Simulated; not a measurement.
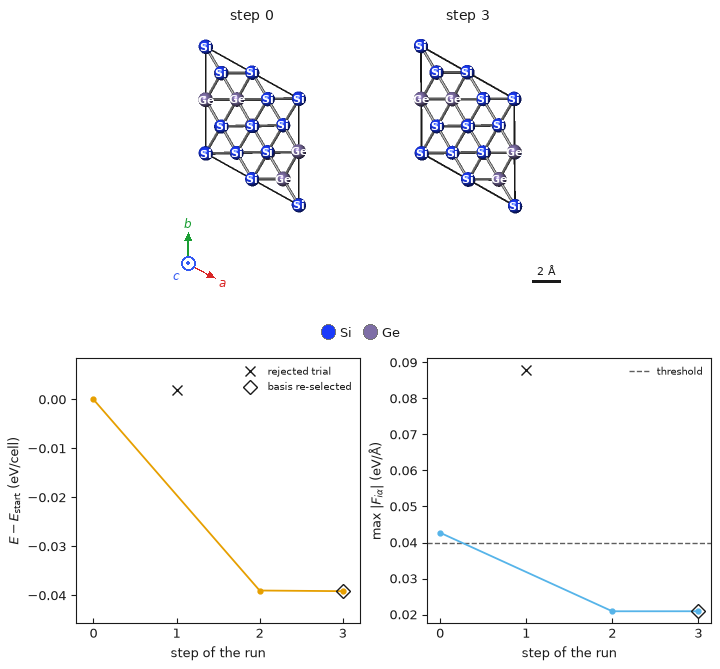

First and last geometry of a relaxation of crystalline Si$_{17}$Ge$_{7}$ (a generated structure, set up in P1) (coarse preliminary run), with the history of the run. A ball-and-stick model of the cell of the calculation, seen along the c axis.

Case: elements placed on the diamond lattice at random, relaxed further on a centred mesh.

All numbers below come from DFT r2SCAN, scalar-relativistic, plane waves, PAW.

Input file:
```yaml
crystal:
  lattice:
    - [-5.5054852721, -5.4320961365, 0.0357130447]
    - [-0.0360565815, 5.4324396733, 5.5054583484]
    - [-5.5275640103, 5.4898879194, -5.5268500131]
  atoms:
    - { symbol: Si, position: [0.497985534, 0.0012438456, 0.0018035837] }
    - { symbol: Si, position: [0.0028859596, 0.9983721706, 0.002012701] }
    - { symbol: Si, position: [0.3331322934, 0.1664181855, 0.6687353801] }
    - { symbol: Si, position: [0.1648066403, 0.3312134864, 0.3337416792] }
    - { symbol: Si, position: [0.5019114329, 0.4985637117, 0.9965917247] }
    - { symbol: Si, position: [0.8336252215, 0.6678566225, 0.6673245213] }
    - { symbol: Si, position: [0.3349619813, 0.6668709966, 0.6619819111] }
    - { symbol: Si, position: [0.6686399345, 0.8360305931, 0.332047506] }
    - { symbol: Si, position: [0.3328601399, 0.1671115366, 0.9168617381] }
    - { symbol: Si, position: [0.6637569687, 0.3361534304, 0.586683936] }
    - { symbol: Si, position: [0.1705440118, 0.3349635266, 0.5814867855] }
    - { symbol: Si, position: [0.0020096575, 0.4998251042, 0.2530842866] }
    - { symbol: Si, position: [0.8314182383, 0.670410848, 0.915590049] }
    - { symbol: Si, position: [0.665535053, 0.8308003721, 0.5793910581] }
    - { symbol: Si, position: [0.1665295426, 0.8346285077, 0.5866718475] }
    - { symbol: Si, position: [0.5007853887, 0.9987482494, 0.2489534687] }
    - { symbol: Si, position: [0.9983498361, 0.0019725667, 0.249285548] }
    - { symbol: Ge, position: [0.8338733197, 0.1661675017, 0.6635938302] }
    - { symbol: Ge, position: [0.6681167634, 0.3316499895, 0.3354567784] }
    - { symbol: Ge, position: [0.9986161944, 0.5029766277, 0.0022225187] }
    - { symbol: Ge, position: [0.1671856685, 0.8345861917, 0.3356870332] }
    - { symbol: Ge, position: [0.8316776408, 0.1629379583, 0.918852707] }
    - { symbol: Ge, position: [0.4979723337, 0.5024639979, 0.2470569887] }
    - { symbol: Ge, position: [0.336903741, 0.6692695825, 0.9132958175] }
  symmetry: { detect: false }
basis:
  ecutwfc: 500
kpoints:
  mp_grid: { grid: [3, 3, 2] }
hamiltonian:
  xc: r2scan
scf:
  occupations: { method: gaussian, width: 0.1 }
  lower_state_search: "off"
output:
  forces: true
  stress: true
  eigenvalues: true
relax:
  adjacent_minimum: "off"
  f_tol: 0.04
  max_steps: 25
  cell: { stress_tol: 0.3 }
```

Run as
```bash
dft run input.yaml --threads 4 --pin off --max-ram 9216MiB --backend cpu --events-out ev --progress --plain --runs-dir out
```

Read the history and describe the run.

It converged. The energy falls by 39.1 meV per cell of the calculation in 1 accepted move (3 points after the start). Largest force component: 0.043 eV/Å at the start, 0.021 eV/Å at the end. The pressure goes from 0.15 to 0.02 GPa. The line search rejected the trial step at point 1 of the run. The SCF was repeated once at an unchanged geometry on a basis and grid sized afresh for the cell, which shifted the energy by 0.1 meV per cell of the calculation at most. The largest moves relative to the cell, 0.009 Å, are those of Si7 and Si10. Si7 goes along [−1 1 −1]. Largest moves by element: Si 0.009 Å, Ge 0.006 Å. Cell: a 7.734 → 7.786 Å (+0.7 %), b 7.735 → 7.786 Å (+0.7 %), c 9.552 → 9.516 Å (−0.4 %), α 90.3° → 90.0°, β 89.7° → 90.0°, γ 119.1° → 119.9°. Volume +0.1 %. Among the contacts that change: Si13–Ge20 2.385 → 2.393 Å, Si17–Ge21 2.394 → 2.402 Å, Ge19–Ge23 2.430 → 2.437 Å, Si4–Si12 2.345 → 2.351 Å. The space group stays P1 (No. 1).

The r2SCAN cell relaxation behind this (24 atoms in its input) took 96 s of wall time on 4 threads of Intel Xeon Platinum 8488C (Sapphire Rapids), with a peak memory of 2.6 GiB. The host was shared, and the program was a development build.
